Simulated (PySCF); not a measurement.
**C₅H₅NO₂Si: density, localisation and related maps**

The calculation's input:

```
{"job": {"kind": "nmr", "xc": "PBE0", "basis": "pcSseg-1"}, "charge": 0, "multiplicity": 1}
N     -3.984586    -0.691415    -0.825487
C     -3.069570    -0.405725    -0.199033
Si    -1.594136     0.048722     0.848190
C     -0.003618    -0.884054     0.464525
C      0.579101     0.196020    -0.074529
O      1.817211     0.414448    -0.624443
C      2.750947    -0.532251    -0.649083
O      2.676671    -1.642934    -0.221123
C     -0.416074     1.320025    -0.005017
H     -2.045119     0.293848     2.212942
H      0.409401    -1.868162     0.585423
H      3.644525    -0.111326    -1.142480
H     -0.697560     1.702353    -0.984149
H     -0.067871     2.159978     0.592099
```

Run with:

```sh
OMP_NUM_THREADS=1 python probes_run.py task.json out
```

Geometry: GFN2-xTB.

Computed with PBE0/pcSseg-1, SCF density, gas phase, non-relativistic (PySCF).

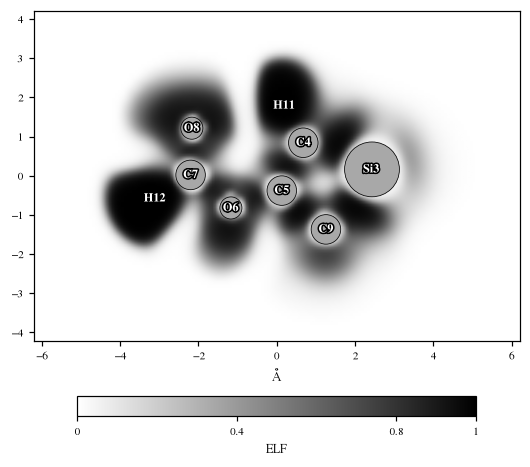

Figure 1. Electron localisation function on the plane of atoms O8, C7 and H12. Grey discs cover the atomic cores.

Q: Describe what can be read from this map.

A:
- Atoms in the plane: Si, C, O and H.
- C–O (1.19 Å): the ELF peaks at about 0.85 between the atoms; a short, multiple covalent bond.
- C–C (1.34 Å): the ELF peaks at about 0.90 between the atoms: a multiple bond.
- C–Si (1.88 Å): the ELF peaks at about 0.95 between the atoms (localised, covalent bonding).
- C–H (1.07 Å): the ELF climbs to about 1 towards the hydrogen, as it does in any bond to H; a covalent bond by its length.
- C–O (1.33 Å): the ELF peaks at about 0.90 between the atoms (a shared but strongly polarised pair).
- The ELF also peaks beside O6 and O8, away from the bonds: lone-pair regions.

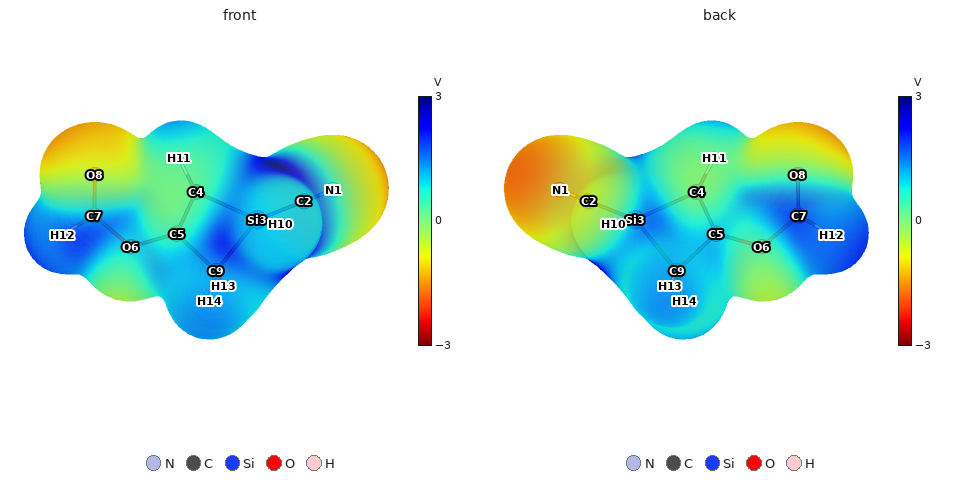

Figure 2. The electrostatic potential painted on the density surface at 0.004 e/bohr³, seen from the front and from behind; the colour scale runs from red (negative) to blue (positive).

Q: Which sites attract a positive test charge, and which a negative one?

A: A positive charge is drawn to the negative regions and a negative charge to the positive ones. The most negative region (about −1.9 V) lies over N1, the most positive (about +2.7 V) over Si3. N1 is a likely acceptor of a hydrogen bond.

Q: What dipole moment does the calculation give?

A: Its dipole moment is 3.98 D.

Timing: the PBE0/pcSseg-1 NMR shielding run behind this (14 atoms in its input) took 37 s on one thread of Arm Neoverse V1, with a peak memory of 0.82 GiB. The host was shared, so the time is rough.
